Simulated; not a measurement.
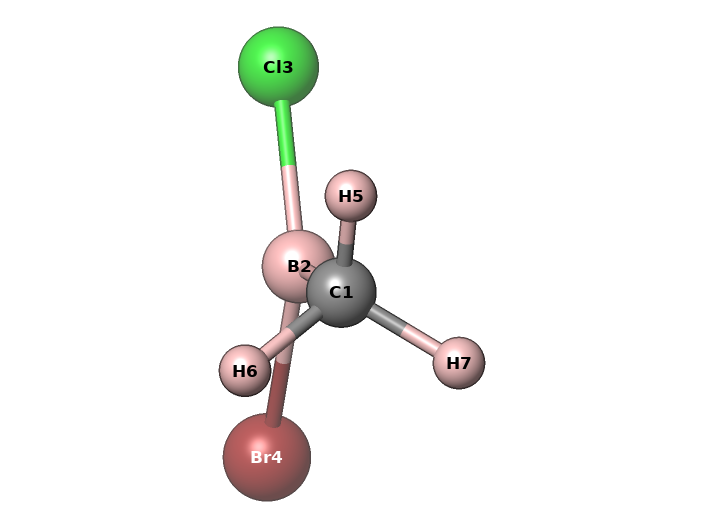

Source: calculation with the program.

B2 lies behind C1. The molecule seen a little off the C1–B2 bond, C1 in front. Depth is shown by fading: the farther an atom, the more it takes the colour of the background. Geometry: moved along internal coordinates away from the minimum.

Q: What is the torsion angle H5–C1–B2–Br4? The sign is positive where the front bond must turn clockwise to cover the back bond.

A: −178°, antiperiplanar (anti).

Cost: the run behind this (7 atoms in its input) took 1.4 s of wall time on 4 threads (processor not recorded). The program was a development build.
